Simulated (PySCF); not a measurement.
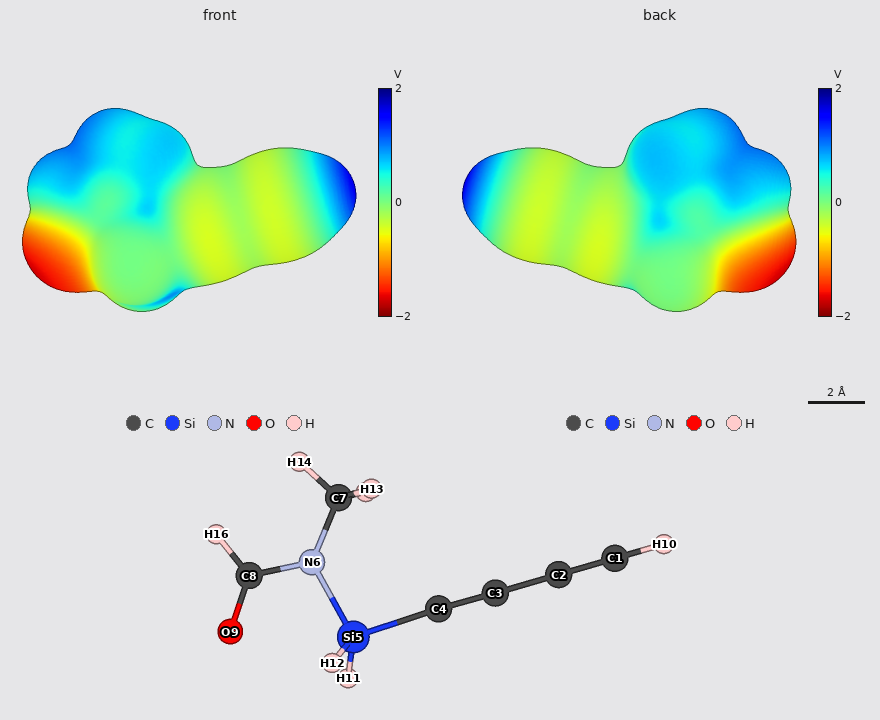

Figure. C6H7NOSi. The molecular electrostatic potential painted on the density surface at 0.001 e/bohr³, seen from the front and from behind; the colour scale runs from red (negative) to blue (positive). The bare structure is drawn below in the same view.

Geometry: GFN2-xTB.

Level of theory: PySCF, wB97X-D/def2-SVPD, SCF density, gas phase.

```yaml
atoms:
  - { symbol: C, position_ang: [4.7018, 0.0328, 0.3825] }
  - { symbol: C, position_ang: [3.5147, 0.1348, 0.5652] }
  - { symbol: C, position_ang: [2.1769, 0.2464, 0.7731] }
  - { symbol: C, position_ang: [0.9797, 0.3429, 0.9448] }
  - { symbol: Si, position_ang: [-0.8315, 0.4847, 1.2914] }
  - { symbol: N, position_ang: [-1.5199, 0.2258, -0.3296] }
  - { symbol: C, position_ang: [-0.8349, -0.0289, -1.5671] }
  - { symbol: C, position_ang: [-2.8392, 0.2918, -0.2226] }
  - { symbol: O, position_ang: [-3.3490, 0.5017, 0.8630] }
  - { symbol: H, position_ang: [5.7346, -0.0546, 0.2232] }
  - { symbol: H, position_ang: [-1.2240, -0.6163, 2.1608] }
  - { symbol: H, position_ang: [-1.1277, 1.8465, 1.7157] }
  - { symbol: H, position_ang: [-0.0202, 0.6838, -1.6924] }
  - { symbol: H, position_ang: [-1.5281, 0.0680, -2.4036] }
  - { symbol: H, position_ang: [-0.4134, -1.0365, -1.5726] }
  - { symbol: H, position_ang: [-3.4276, 0.1535, -1.1435] }
```

> Which sites attract a positive test charge, and which a negative one?

A positive charge is drawn to the negative regions and a negative charge to the positive ones. The most negative region (about −1.7 V, or −39 kcal/mol for a unit charge) lies over O9, the most positive (about +1.5 V, or +35 kcal/mol for a unit charge) over H10. O9 is a likely acceptor of a hydrogen bond.

The TDDFT wB97X-D/def2-SVPD run behind this (16 atoms in its input) needed 2.3 min of wall time on one thread of AMD EPYC, with a peak memory of 1.1 GiB. The host was shared with other jobs.
